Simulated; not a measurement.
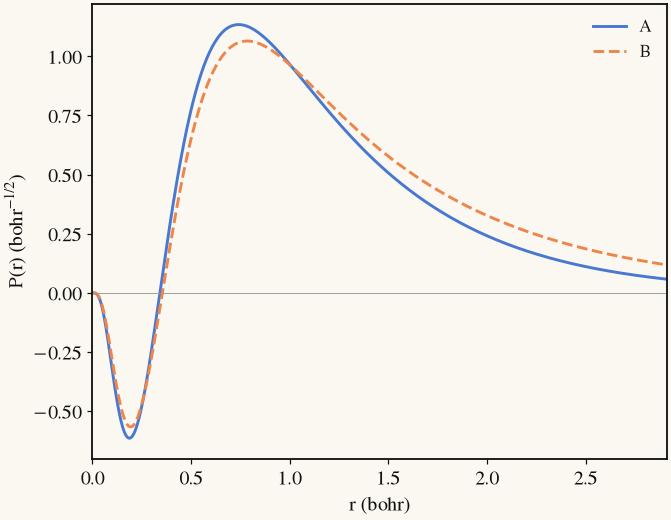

Two nuclei with the same 101 electrons, [Rn] 5f14 7s1 (high spin), were computed: No⁺; Rf³⁺. Level of theory: scalar-relativistic Kohn-Sham, LB94 model potential, spin-polarised, spherical densities, finite nucleus. Computed with the in-house radial solver.

The plot shows P(r) = r R(r) of the 5f up orbital in both runs (large components where relativistic).

Q: Which curve belongs to which run?

Answer: A is Rf³⁺ (⟨r⟩ = 0.928 bohr, eigenvalue −54.4 eV); B is No⁺ (⟨r⟩ = 1.04 bohr, eigenvalue −19.8 eV). The larger nuclear charge pulls the orbital in.

Cost: of two timed runs behind this, the shorter took 14 s of wall time and the longer 15 s, on one thread (processor not recorded).
